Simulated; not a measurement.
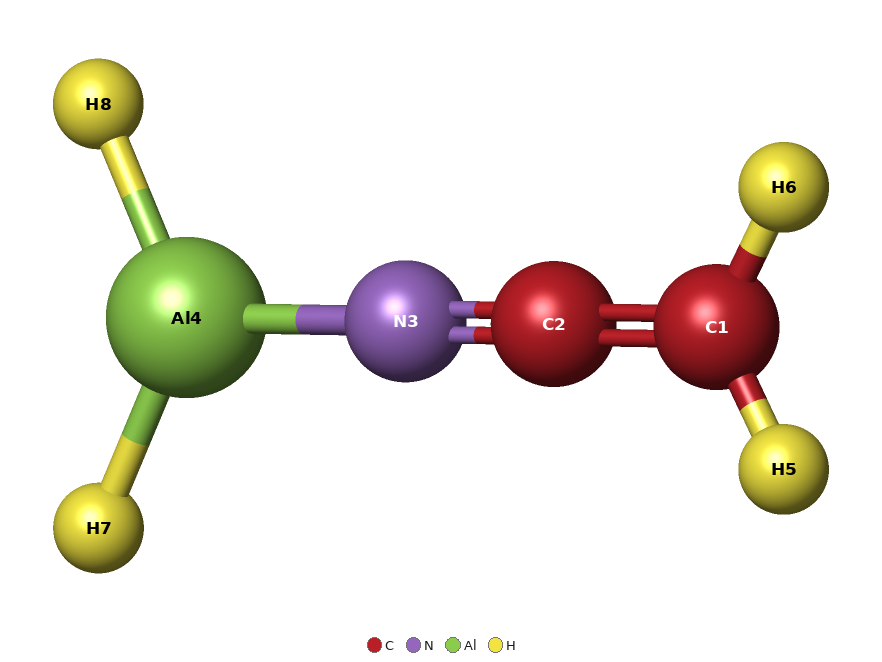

Numbered structure. Computed geometry: PBE0-D4/def2-TZVP optimisation. No frequency run is at hand to confirm it as a minimum.

List the bonds and their lengths.

```json
{"bond": "C1–C2", "length (Å)": "1.314"}
{"bond": "C1–H5", "length (Å)": "1.081"}
{"bond": "C1–H6", "length (Å)": "1.081"}
{"bond": "C2–N3", "length (Å)": "1.196"}
{"bond": "N3–Al4", "length (Å)": "1.768"}
{"bond": "Al4–H7", "length (Å)": "1.576"}
{"bond": "Al4–H8", "length (Å)": "1.576"}
```

Timing: the PBE0-D4/def2-TZVP relaxation behind this (8 atoms in its input) needed 47 s (wall time) on 2 threads of Intel Xeon Platinum 8259CL. The host was shared, and the program was a development build.
